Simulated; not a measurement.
# KF seen along its three axes

KF in the hexagonal space group P6₃/mmc, with a = 4.549 Å and c = 5.373 Å. Cell and atoms were relaxed with PBE.

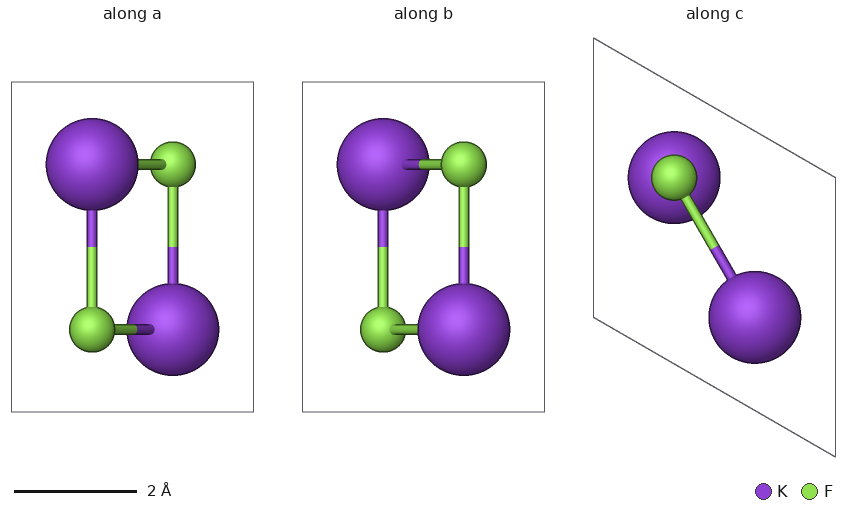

Down c the outline of the cell is a rhombus with angles of 60° and 120°, 4.55 Å on a side. The other two views show the cell's height c = 5.37 Å.

Atoms that lie behind one another merge in such a view: the 4 balls drawn show at 4 places down a, 4 places down b and 2 places down c.

This arrangement was built for the calculation; it isn't taken from a measured crystal.

Cost of the run (cell relaxation, PBE, KF, 4 atoms, k-mesh 6×6×4, cutoff 420 eV): 1.3 s of wall time on 4 threads of Intel Xeon Platinum 8488C (Sapphire Rapids), shared host.
